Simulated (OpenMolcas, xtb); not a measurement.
**CH2AlFO (SMILES F[CH]1[O][AlH]1): the dipole moment, rung by rung**

The species is CH2AlFO (6 atoms), meant as a singlet with charge 0. SMILES: `F[CH]1[O][AlH]1`. The shape comes from GFN2-xTB, which is rough for such elements, and wasn't checked as a minimum.

Each level gives the dipole moment (D). The values are calculated.

```tsv
level	kind	program	value (D)	CPU time
GFN2-xTB	semi-empirical	xtb	3.90	–
GFN0-xTB	semi-empirical	xtb	5.04	–
GFN1-xTB	semi-empirical	xtb	4.96	–
HF/STO-3G	Hartree–Fock	OpenMolcas	4.11	2 s
HF/3-21G	Hartree–Fock	OpenMolcas	4.44	2.3 s
HF/def2-SVP	Hartree–Fock	OpenMolcas	4.18	4.7 s
PBE/cc-pVDZ	GGA	OpenMolcas	2.72	23 s
r2SCAN/6-311+G**	meta-GGA	OpenMolcas	3.46	52 s
TPSSh/6-31G	hybrid meta-GGA	OpenMolcas	3.48	16 s
B3LYP/6-31G* (spherical functions)	global hybrid	OpenMolcas	3.05	18 s
```

The values span 2.72 to 5.04 D. Sets without polarisation functions give poor dipoles. CPU times are rough (shared hosts): they show what a rung costs within a factor of a few.

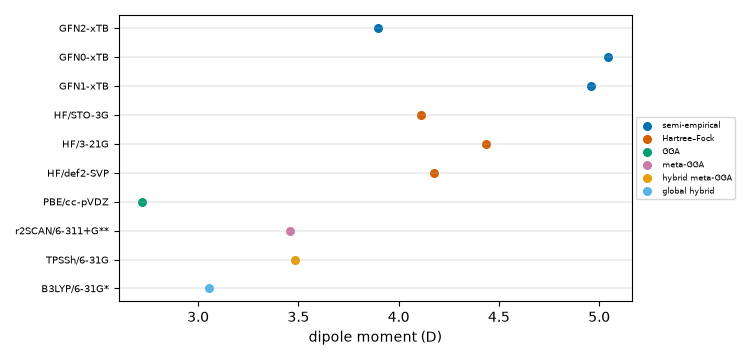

The values of the table, level by level.

Hardware for the timed runs behind this: one thread of Arm Neoverse V1. The machines were shared with other jobs.
